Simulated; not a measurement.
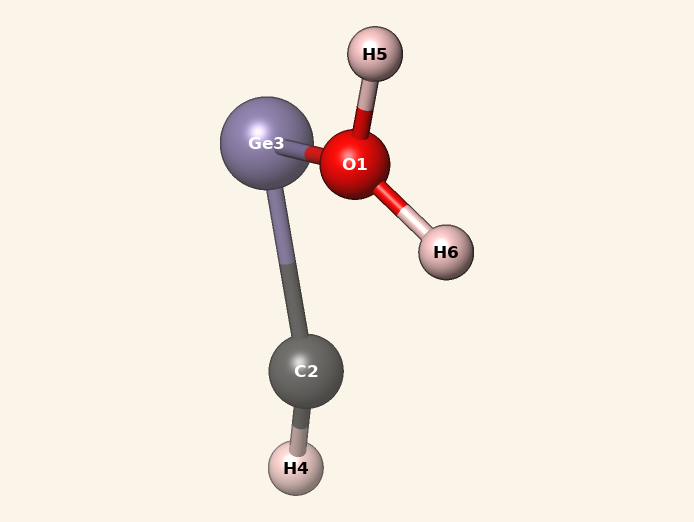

Ge3 lies behind O1. The molecule seen a little off the O1–Ge3 bond, O1 in front. Depth is shown by fading: the farther an atom, the more it takes the colour of the background. State: charge +1, singlet. The geometry was computed by an optimisation with PBE-D4/def2-SVP. No frequency run is at hand to confirm it as a minimum.

**What is the torsion angle H5–O1–Ge3–C2? The sign is positive where the front bond must turn clockwise to cover the back bond.**

167°, antiperiplanar (anti).

Run time: the run behind this (6 atoms in its input) needed 21 s on 2 threads of AMD EPYC 9R14. The host was shared, and the program was a development build.
